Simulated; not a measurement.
## Run report: C2H2AlCl, molecular dynamics (part 1 of 5)

System: C2H2AlCl.
Method: RHF/def2-TZVP.

It belongs to a series of runs on one base structure; here: dynamics from the highest image of the converged band. Figures and captions count atoms from 1; the log counts them from 0 in places.

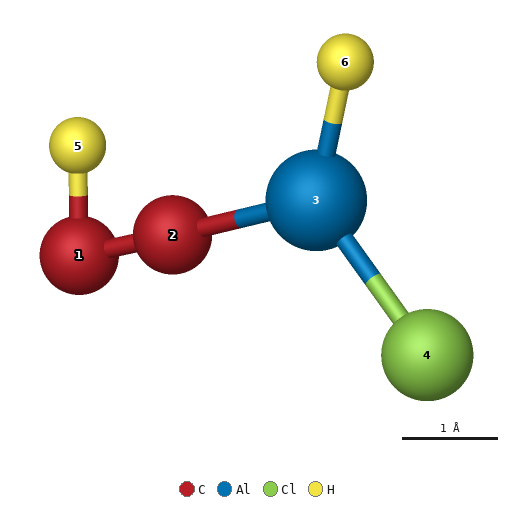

*The structure as given in the input (ball-and-stick view, seen at a tilt; atoms are numbered from 1 in the order of the input). Sticks mark near contacts.*

### Input file
```yaml
crystal:
  periodic: [false, false, false]
  atoms:
    - { symbol: C, position_ang: [-0.123769, 0.844255, -1.955088] }
    - { symbol: C, position_ang: [-0.109059, 0.311019, -0.832997] }
    - { symbol: Al, position_ang: [-0.060549, -0.498954, 0.911636] }
    - { symbol: Cl, position_ang: [-1.635866, -1.766735, 1.403546] }
    - { symbol: H, position_ang: [0.854425, 1.24345, -1.455479] }
    - { symbol: H, position_ang: [1.116919, -0.197136, 1.882283] }
basis:
  gaussian: { orbitals: def2-TZVP }
hamiltonian:
  xc: hf
md:
  timestep: 0.5
  n_steps: 200
  ensemble: nve
  temperature: 100.0
  initial_velocities: maxwell_boltzmann
  seed: 10187
```

Launched with:
```bash
dft run input.yaml --threads 2 --pin off --max-ram 3072MiB --backend cpu --events-out ev --progress --plain --runs-dir out
```

### What the program printed
```
Engine: dft, x86_64-unknown-linux-gnu
Functional definition: HF
  exchange = exact_x
  correlation = 0
1193 factors; their error is unknown
mean field evaluation 1: about -21176.4743 eV, gradient 2.7e1 eV
mean field evaluation 2: about -21178.4294 eV, gradient 1.2e1 eV
mean field evaluation 4: about -21178.8616 eV, gradient 1.6e0 eV
mean field evaluation 8: about -21178.8783 eV, gradient 4.8e-2 eV
mean field -21179.13793542 eV, -778.3189633916 hartree, gradient 1.4e-5 eV, S^2 0.000000; 0 other end points of the search recorded, 0 dependent functions left out
the calculation of the forces begins
reference -21179.13793542 eV, -778.3189633916 hartree; 22, 22 occupied and 126, 126 virtual orbitals, 1193 factors
md step     0: t =     0.00 fs  T =   100.0 K  F+E_penalty+E_count = -21179.13793542 eV  E_kin = 0.051704 eV  conserved = -21179.08623143 eV  (38 SCF iters)
these checks for a lower state are left out or cut short: starts, cluster_reference, orbital_swaps, neighbouring_geometries, increment
1193 factors; their error is unknown
mean field evaluation 16: about -21178.8771 eV, gradient 6.6e-1 eV
mean field -21179.13762601 eV, -778.3189520209 hartree, gradient 2.6e-5 eV, S^2 0.000000; 0 other end points of the search recorded, 0 dependent functions left out
the calculation of the forces begins
reference -21179.13762601 eV, -778.3189520209 hartree; 22, 22 occupied and 126, 126 virtual orbitals, 1193 factors
md step     1: t =     0.50 fs  T =    99.4 K  F+E_penalty+E_count = -21179.13762601 eV  E_kin = 0.051400 eV  conserved = -21179.08622566 eV  (34 SCF iters)
[... from here on the SCF iterations and repeated set-up lines of each step are left out, up to the last step ...]
md step     2: t =     1.00 fs  T =    97.8 K  F+E_penalty+E_count = -21179.13678359 eV  E_kin = 0.050573 eV  conserved = -21179.08621019 eV  (35 SCF iters)
md step     3: t =     1.50 fs  T =    95.7 K  F+E_penalty+E_count = -21179.13565021 eV  E_kin = 0.049462 eV  conserved = -21179.08618782 eV  (35 SCF iters)
md step     4: t =     2.00 fs  T =    93.6 K  F+E_penalty+E_count = -21179.13457489 eV  E_kin = 0.048412 eV  conserved = -21179.08616331 eV  (35 SCF iters)
md step     5: t =     2.50 fs  T =    92.4 K  F+E_penalty+E_count = -21179.13393939 eV  E_kin = 0.047797 eV  conserved = -21179.08614208 eV  (35 SCF iters)
md step     6: t =     3.00 fs  T =    92.7 K  F+E_penalty+E_count = -21179.13407431 eV  E_kin = 0.047946 eV  conserved = -21179.08612861 eV  (36 SCF iters)
md step     7: t =     3.50 fs  T =    94.9 K  F+E_penalty+E_count = -21179.13519012 eV  E_kin = 0.049065 eV  conserved = -21179.08612502 eV  (35 SCF iters)
md step     8: t =     4.00 fs  T =    99.1 K  F+E_penalty+E_count = -21179.13734521 eV  E_kin = 0.051215 eV  conserved = -21179.08613036 eV  (35 SCF iters)
md step     9: t =     4.50 fs  T =   105.1 K  F+E_penalty+E_count = -21179.14046185 eV  E_kin = 0.054321 eV  conserved = -21179.08614087 eV  (37 SCF iters)
md step    10: t =     5.00 fs  T =   112.6 K  F+E_penalty+E_count = -21179.14438546 eV  E_kin = 0.058234 eV  conserved = -21179.08615121 eV  (36 SCF iters)
md step    11: t =     5.50 fs  T =   121.5 K  F+E_penalty+E_count = -21179.14896860 eV  E_kin = 0.062813 eV  conserved = -21179.08615594 eV  (37 SCF iters)
md step    12: t =     6.00 fs  T =   131.5 K  F+E_penalty+E_count = -21179.15415552 eV  E_kin = 0.068004 eV  conserved = -21179.08615113 eV  (36 SCF iters)
md step    13: t =     6.50 fs  T =   142.9 K  F+E_penalty+E_count = -21179.16004474 eV  E_kin = 0.073910 eV  conserved = -21179.08613507 eV  (36 SCF iters)
md step    14: t =     7.00 fs  T =   156.3 K  F+E_penalty+E_count = -21179.16691704 eV  E_kin = 0.080809 eV  conserved = -21179.08610808 eV  (36 SCF iters)
md step    15: t =     7.50 fs  T =   172.4 K  F+E_penalty+E_count = -21179.17522815 eV  E_kin = 0.089156 eV  conserved = -21179.08607259 eV  (36 SCF iters)
md step    16: t =     8.00 fs  T =   192.5 K  F+E_penalty+E_count = -21179.18557200 eV  E_kin = 0.099540 eV  conserved = -21179.08603179 eV  (36 SCF iters)
md step    17: t =     8.50 fs  T =   217.9 K  F+E_penalty+E_count = -21179.19862895 eV  E_kin = 0.112640 eV  conserved = -21179.08598903 eV  (36 SCF iters)
md step    18: t =     9.00 fs  T =   249.8 K  F+E_penalty+E_count = -21179.21511206 eV  E_kin = 0.129165 eV  conserved = -21179.08594697 eV  (37 SCF iters)
md step    19: t =     9.50 fs  T =   289.8 K  F+E_penalty+E_count = -21179.23572454 eV  E_kin = 0.149818 eV  conserved = -21179.08590702 eV  (36 SCF iters)
md step    20: t =    10.00 fs  T =   339.0 K  F+E_penalty+E_count = -21179.26113736 eV  E_kin = 0.175268 eV  conserved = -21179.08586906 eV  (37 SCF iters)
md step    21: t =    10.50 fs  T =   398.7 K  F+E_penalty+E_count = -21179.29199164 eV  E_kin = 0.206160 eV  conserved = -21179.08583164 eV  (63 SCF iters)
md step    22: t =    11.00 fs  T =   470.2 K  F+E_penalty+E_count = -21179.32892307 eV  E_kin = 0.243131 eV  conserved = -21179.08579256 eV  (37 SCF iters)
md step    23: t =    11.50 fs  T =   554.8 K  F+E_penalty+E_count = -21179.37259760 eV  E_kin = 0.286847 eV  conserved = -21179.08575055 eV  (37 SCF iters)
md step    24: t =    12.00 fs  T =   653.8 K  F+E_penalty+E_count = -21179.42373537 eV  E_kin = 0.338028 eV  conserved = -21179.08570728 eV  (37 SCF iters)
md step    25: t =    12.50 fs  T =   768.6 K  F+E_penalty+E_count = -21179.48309186 eV  E_kin = 0.397422 eV  conserved = -21179.08566994 eV  (37 SCF iters)
md step    26: t =    13.00 fs  T =   900.7 K  F+E_penalty+E_count = -21179.55136366 eV  E_kin = 0.465711 eV  conserved = -21179.08565231 eV  (37 SCF iters)
md step    27: t =    13.50 fs  T =  1050.8 K  F+E_penalty+E_count = -21179.62900471 eV  E_kin = 0.543331 eV  conserved = -21179.08567367 eV  (37 SCF iters)
md step    28: t =    14.00 fs  T =  1218.9 K  F+E_penalty+E_count = -21179.71597717 eV  E_kin = 0.630223 eV  conserved = -21179.08575414 eV  (36 SCF iters)
md step    29: t =    14.50 fs  T =  1403.4 K  F+E_penalty+E_count = -21179.81150865 eV  E_kin = 0.725602 eV  conserved = -21179.08590638 eV  (38 SCF iters)
md step    30: t =    15.00 fs  T =  1601.1 K  F+E_penalty+E_count = -21179.91396323 eV  E_kin = 0.827833 eV  conserved = -21179.08613026 eV  (36 SCF iters)
md step    31: t =    15.50 fs  T =  1807.4 K  F+E_penalty+E_count = -21180.02090721 eV  E_kin = 0.934497 eV  conserved = -21179.08640980 eV  (36 SCF iters)
md step    32: t =    16.00 fs  T =  2016.6 K  F+E_penalty+E_count = -21180.12938893 eV  E_kin = 1.042672 eV  conserved = -21179.08671724 eV  (37 SCF iters)
md step    33: t =    16.50 fs  T =  2222.9 K  F+E_penalty+E_count = -21180.23635851 eV  E_kin = 1.149337 eV  conserved = -21179.08702114 eV  (36 SCF iters)
md step    34: t =    17.00 fs  T =  2421.1 K  F+E_penalty+E_count = -21180.33909960 eV  E_kin = 1.251804 eV  conserved = -21179.08729539 eV  (35 SCF iters)
md step    35: t =    17.50 fs  T =  2607.2 K  F+E_penalty+E_count = -21180.43554489 eV  E_kin = 1.348020 eV  conserved = -21179.08752489 eV  (36 SCF iters)
md step    36: t =    18.00 fs  T =  2778.7 K  F+E_penalty+E_count = -21180.52440034 eV  E_kin = 1.436693 eV  conserved = -21179.08770720 eV  (34 SCF iters)
md step    37: t =    18.50 fs  T =  2934.4 K  F+E_penalty+E_count = -21180.60506956 eV  E_kin = 1.517219 eV  conserved = -21179.08785049 eV  (34 SCF iters)
md step    38: t =    19.00 fs  T =  3074.1 K  F+E_penalty+E_count = -21180.67742437 eV  E_kin = 1.589455 eV  conserved = -21179.08796900 eV  (35 SCF iters)
md step    39: t =    19.50 fs  T =  3197.9 K  F+E_penalty+E_count = -21180.74149732 eV  E_kin = 1.653419 eV  conserved = -21179.08807810 eV  (34 SCF iters)
md step    40: t =    20.00 fs  T =  3305.3 K  F+E_penalty+E_count = -21180.79717472 eV  E_kin = 1.708985 eV  conserved = -21179.08818997 eV  (34 SCF iters)
md step    41: t =    20.50 fs  T =  3395.6 K  F+E_penalty+E_count = -21180.84395786 eV  E_kin = 1.755648 eV  conserved = -21179.08830999 eV  (34 SCF iters)
md step    42: t =    21.00 fs  T =  3466.7 K  F+E_penalty+E_count = -21180.88084542 eV  E_kin = 1.792411 eV  conserved = -21179.08843471 eV  (34 SCF iters)
md step    43: t =    21.50 fs  T =  3515.8 K  F+E_penalty+E_count = -21180.90636476 eV  E_kin = 1.817811 eV  conserved = -21179.08855351 eV  (33 SCF iters)
md step    44: t =    22.00 fs  T =  3539.5 K  F+E_penalty+E_count = -21180.91873154 eV  E_kin = 1.830079 eV  conserved = -21179.08865260 eV  (31 SCF iters)
md step    45: t =    22.50 fs  T =  3534.3 K  F+E_penalty+E_count = -21180.91609729 eV  E_kin = 1.827386 eV  conserved = -21179.08871104 eV  (33 SCF iters)
md step    46: t =    23.00 fs  T =  3497.2 K  F+E_penalty+E_count = -21180.89689727 eV  E_kin = 1.808192 eV  conserved = -21179.08870556 eV  (34 SCF iters)
md step    47: t =    23.50 fs  T =  3426.4 K  F+E_penalty+E_count = -21180.86022607 eV  E_kin = 1.771603 eV  conserved = -21179.08862277 eV  (34 SCF iters)
md step    48: t =    24.00 fs  T =  3322.1 K  F+E_penalty+E_count = -21180.80609898 eV  E_kin = 1.717638 eV  conserved = -21179.08846093 eV  (34 SCF iters)
md step    49: t =    24.50 fs  T =  3186.1 K  F+E_penalty+E_count = -21180.73554810 eV  E_kin = 1.647318 eV  conserved = -21179.08823014 eV  (34 SCF iters)
md step    50: t =    25.00 fs  T =  3022.2 K  F+E_penalty+E_count = -21180.65054705 eV  E_kin = 1.562597 eV  conserved = -21179.08795022 eV  (36 SCF iters)
md step    51: t =    25.50 fs  T =  2835.6 K  F+E_penalty+E_count = -21180.55378863 eV  E_kin = 1.466143 eV  conserved = -21179.08764573 eV  (34 SCF iters)
md step    52: t =    26.00 fs  T =  2632.4 K  F+E_penalty+E_count = -21180.44837907 eV  E_kin = 1.361039 eV  conserved = -21179.08734007 eV  (34 SCF iters)
md step    53: t =    26.50 fs  T =  2418.5 K  F+E_penalty+E_count = -21180.33752771 eV  E_kin = 1.250475 eV  conserved = -21179.08705227 eV  (35 SCF iters)
md step    54: t =    27.00 fs  T =  2200.0 K  F+E_penalty+E_count = -21180.22428807 eV  E_kin = 1.137494 eV  conserved = -21179.08679384 eV  (36 SCF iters)
md step    55: t =    27.50 fs  T =  1982.1 K  F+E_penalty+E_count = -21180.11138358 eV  E_kin = 1.024813 eV  conserved = -21179.08657048 eV  (37 SCF iters)
md step    56: t =    28.00 fs  T =  1769.2 K  F+E_penalty+E_count = -21180.00111298 eV  E_kin = 0.914730 eV  conserved = -21179.08638336 eV  (37 SCF iters)
md step    57: t =    28.50 fs  T =  1564.8 K  F+E_penalty+E_count = -21179.89532036 eV  E_kin = 0.809089 eV  conserved = -21179.08623105 eV  (65 SCF iters)
md step    58: t =    29.00 fs  T =  1371.8 K  F+E_penalty+E_count = -21179.79540771 eV  E_kin = 0.709297 eV  conserved = -21179.08611077 eV  (36 SCF iters)
md step    59: t =    29.50 fs  T =  1192.1 K  F+E_penalty+E_count = -21179.70237304 eV  E_kin = 0.616354 eV  conserved = -21179.08601922 eV  (37 SCF iters)
md step    60: t =    30.00 fs  T =  1026.8 K  F+E_penalty+E_count = -21179.61686440 eV  E_kin = 0.530912 eV  conserved = -21179.08595249 eV  (37 SCF iters)
md step    61: t =    30.50 fs  T =   876.8 K  F+E_penalty+E_count = -21179.53924665 eV  E_kin = 0.453341 eV  conserved = -21179.08590589 eV  (36 SCF iters)
md step    62: t =    31.00 fs  T =   742.3 K  F+E_penalty+E_count = -21179.46967818 eV  E_kin = 0.383803 eV  conserved = -21179.08587469 eV  (37 SCF iters)
md step    63: t =    31.50 fs  T =   623.4 K  F+E_penalty+E_count = -21179.40818814 eV  E_kin = 0.322334 eV  conserved = -21179.08585416 eV  (37 SCF iters)
md step    64: t =    32.00 fs  T =   520.1 K  F+E_penalty+E_count = -21179.35474390 eV  E_kin = 0.268903 eV  conserved = -21179.08584114 eV  (38 SCF iters)
md step    65: t =    32.50 fs  T =   432.2 K  F+E_penalty+E_count = -21179.30929300 eV  E_kin = 0.223460 eV  conserved = -21179.08583347 eV  (37 SCF iters)
md step    66: t =    33.00 fs  T =   359.6 K  F+E_penalty+E_count = -21179.27177715 eV  E_kin = 0.185946 eV  conserved = -21179.08583134 eV  (38 SCF iters)
md step    67: t =    33.50 fs  T =   302.3 K  F+E_penalty+E_count = -21179.24211542 eV  E_kin = 0.156280 eV  conserved = -21179.08583579 eV  (38 SCF iters)
md step    68: t =    34.00 fs  T =   259.8 K  F+E_penalty+E_count = -21179.22017104 eV  E_kin = 0.134323 eV  conserved = -21179.08584816 eV  (38 SCF iters)
md step    69: t =    34.50 fs  T =   231.8 K  F+E_penalty+E_count = -21179.20571495 eV  E_kin = 0.119846 eV  conserved = -21179.08586916 eV  (38 SCF iters)
md step    70: t =    35.00 fs  T =   217.6 K  F+E_penalty+E_count = -21179.19840208 eV  E_kin = 0.112504 eV  conserved = -21179.08589822 eV  (38 SCF iters)
md step    71: t =    35.50 fs  T =   216.3 K  F+E_penalty+E_count = -21179.19777068 eV  E_kin = 0.111837 eV  conserved = -21179.08593332 eV  (38 SCF iters)
md step    72: t =    36.00 fs  T =   226.9 K  F+E_penalty+E_count = -21179.20326834 eV  E_kin = 0.117297 eV  conserved = -21179.08597115 eV  (38 SCF iters)
md step    73: t =    36.50 fs  T =   248.1 K  F+E_penalty+E_count = -21179.21430061 eV  E_kin = 0.128293 eV  conserved = -21179.08600778 eV  (38 SCF iters)
md step    74: t =    37.00 fs  T =   279.0 K  F+E_penalty+E_count = -21179.23029289 eV  E_kin = 0.144254 eV  conserved = -21179.08603926 eV  (37 SCF iters)
md step    75: t =    37.50 fs  T =   318.5 K  F+E_penalty+E_count = -21179.25075412 eV  E_kin = 0.164692 eV  conserved = -21179.08606214 eV  (37 SCF iters)
md step    76: t =    38.00 fs  T =   366.0 K  F+E_penalty+E_count = -21179.27533236 eV  E_kin = 0.189258 eV  conserved = -21179.08607471 eV  (37 SCF iters)
md step    77: t =    38.50 fs  T =   421.2 K  F+E_penalty+E_count = -21179.30385127 eV  E_kin = 0.217775 eV  conserved = -21179.08607611 eV  (37 SCF iters)
md step    78: t =    39.00 fs  T =   484.0 K  F+E_penalty+E_count = -21179.33632697 eV  E_kin = 0.250260 eV  conserved = -21179.08606670 eV  (37 SCF iters)
md step    79: t =    39.50 fs  T =   554.9 K  F+E_penalty+E_count = -21179.37296366 eV  E_kin = 0.286915 eV  conserved = -21179.08604824 eV  (37 SCF iters)
md step    80: t =    40.00 fs  T =   634.6 K  F+E_penalty+E_count = -21179.41413088 eV  E_kin = 0.328108 eV  conserved = -21179.08602303 eV  (37 SCF iters)
md step    81: t =    40.50 fs  T =   724.0 K  F+E_penalty+E_count = -21179.46032968 eV  E_kin = 0.374336 eV  conserved = -21179.08599365 eV  (37 SCF iters)
md step    82: t =    41.00 fs  T =   824.3 K  F+E_penalty+E_count = -21179.51215230 eV  E_kin = 0.426190 eV  conserved = -21179.08596279 eV  (37 SCF iters)
md step    83: t =    41.50 fs  T =   936.7 K  F+E_penalty+E_count = -21179.57023763 eV  E_kin = 0.484304 eV  conserved = -21179.08593359 eV  (38 SCF iters)
md step    84: t =    42.00 fs  T =  1062.4 K  F+E_penalty+E_count = -21179.63521798 eV  E_kin = 0.549307 eV  conserved = -21179.08591063 eV  (38 SCF iters)
md step    85: t =    42.50 fs  T =  1202.5 K  F+E_penalty+E_count = -21179.70764575 eV  E_kin = 0.621745 eV  conserved = -21179.08590102 eV  (38 SCF iters)
md step    86: t =    43.00 fs  T =  1357.7 K  F+E_penalty+E_count = -21179.78788559 eV  E_kin = 0.701970 eV  conserved = -21179.08591547 eV  (38 SCF iters)
md step    87: t =    43.50 fs  T =  1527.9 K  F+E_penalty+E_count = -21179.87596299 eV  E_kin = 0.789995 eV  conserved = -21179.08596809 eV  (38 SCF iters)
md step    88: t =    44.00 fs  T =  1712.3 K  F+E_penalty+E_count = -21179.97137906 eV  E_kin = 0.885305 eV  conserved = -21179.08607376 eV  (39 SCF iters)
md step    89: t =    44.50 fs  T =  1908.3 K  F+E_penalty+E_count = -21180.07293056 eV  E_kin = 0.986687 eV  conserved = -21179.08624385 eV  (39 SCF iters)
md step    90: t =    45.00 fs  T =  2112.3 K  F+E_penalty+E_count = -21180.17859876 eV  E_kin = 1.092118 eV  conserved = -21179.08648045 eV  (38 SCF iters)
md step    91: t =    45.50 fs  T =  2318.6 K  F+E_penalty+E_count = -21180.28557775 eV  E_kin = 1.198805 eV  conserved = -21179.08677233 eV  (37 SCF iters)
md step    92: t =    46.00 fs  T =  2520.9 K  F+E_penalty+E_count = -21180.39048381 eV  E_kin = 1.303389 eV  conserved = -21179.08709500 eV  (65 SCF iters)
md step    93: t =    46.50 fs  T =  2712.2 K  F+E_penalty+E_count = -21180.48973076 eV  E_kin = 1.402316 eV  conserved = -21179.08741434 eV  (37 SCF iters)
md step    94: t =    47.00 fs  T =  2886.2 K  F+E_penalty+E_count = -21180.58000044 eV  E_kin = 1.492305 eV  conserved = -21179.08769583 eV  (36 SCF iters)
md step    95: t =    47.50 fs  T =  3038.0 K  F+E_penalty+E_count = -21180.65868924 eV  E_kin = 1.570777 eV  conserved = -21179.08791219 eV  (34 SCF iters)
md step    96: t =    48.00 fs  T =  3164.5 K  F+E_penalty+E_count = -21180.72421802 eV  E_kin = 1.636167 eV  conserved = -21179.08805079 eV  (35 SCF iters)
md step    97: t =    48.50 fs  T =  3264.7 K  F+E_penalty+E_count = -21180.77611603 eV  E_kin = 1.688000 eV  conserved = -21179.08811609 eV  (35 SCF iters)
md step    98: t =    49.00 fs  T =  3339.6 K  F+E_penalty+E_count = -21180.81485048 eV  E_kin = 1.726722 eV  conserved = -21179.08812814 eV  (34 SCF iters)
md step    99: t =    49.50 fs  T =  3391.1 K  F+E_penalty+E_count = -21180.84143659 eV  E_kin = 1.753321 eV  conserved = -21179.08811597 eV  (34 SCF iters)
md step   100: t =    50.00 fs  T =  3421.0 K  F+E_penalty+E_count = -21180.85692813 eV  E_kin = 1.768818 eV  conserved = -21179.08811005 eV  (33 SCF iters)
md step   101: t =    50.50 fs  T =  3430.6 K  F+E_penalty+E_count = -21180.86190750 eV  E_kin = 1.773770 eV  conserved = -21179.08813738 eV  (33 SCF iters)
md step   102: t =    51.00 fs  T =  3419.2 K  F+E_penalty+E_count = -21180.85609197 eV  E_kin = 1.767889 eV  conserved = -21179.08820331 eV  (32 SCF iters)
md step   103: t =    51.50 fs  T =  3384.6 K  F+E_penalty+E_count = -21180.83827647 eV  E_kin = 1.749996 eV  conserved = -21179.08828066 eV  (33 SCF iters)
md step   104: t =    52.00 fs  T =  3323.5 K  F+E_penalty+E_count = -21180.80670396 eV  E_kin = 1.718369 eV  conserved = -21179.08833521 eV  (33 SCF iters)
md step   105: t =    52.50 fs  T =  3232.4 K  F+E_penalty+E_count = -21180.75962122 eV  E_kin = 1.671288 eV  conserved = -21179.08833327 eV  (33 SCF iters)
md step   106: t =    53.00 fs  T =  3109.3 K  F+E_penalty+E_count = -21180.69586415 eV  E_kin = 1.607617 eV  conserved = -21179.08824736 eV  (34 SCF iters)
md step   107: t =    53.50 fs  T =  2953.9 K  F+E_penalty+E_count = -21180.61535504 eV  E_kin = 1.527288 eV  conserved = -21179.08806699 eV  (36 SCF iters)
md step   108: t =    54.00 fs  T =  2768.8 K  F+E_penalty+E_count = -21180.51935919 eV  E_kin = 1.431556 eV  conserved = -21179.08780291 eV  (35 SCF iters)
md step   109: t =    54.50 fs  T =  2558.7 K  F+E_penalty+E_count = -21180.41043064 eV  E_kin = 1.322948 eV  conserved = -21179.08748281 eV  (36 SCF iters)
md step   110: t =    55.00 fs  T =  2330.5 K  F+E_penalty+E_count = -21180.29209150 eV  E_kin = 1.204950 eV  conserved = -21179.08714177 eV  (36 SCF iters)
md step   111: t =    55.50 fs  T =  2091.8 K  F+E_penalty+E_count = -21180.16836709 eV  E_kin = 1.081554 eV  conserved = -21179.08681338 eV  (36 SCF iters)
md step   112: t =    56.00 fs  T =  1850.5 K  F+E_penalty+E_count = -21180.04331158 eV  E_kin = 0.956790 eV  conserved = -21179.08652145 eV  (37 SCF iters)
md step   113: t =    56.50 fs  T =  1613.7 K  F+E_penalty+E_count = -21179.92063557 eV  E_kin = 0.834357 eV  conserved = -21179.08627856 eV  (37 SCF iters)
```

Timing: the run behind this (6 atoms in its input) took 6.5 min (wall time) on 2 threads of Intel Xeon Platinum 8259CL (Skylake/Cascade Lake), with a peak memory of 0.34 GiB. The host was shared, and the program was a development build.
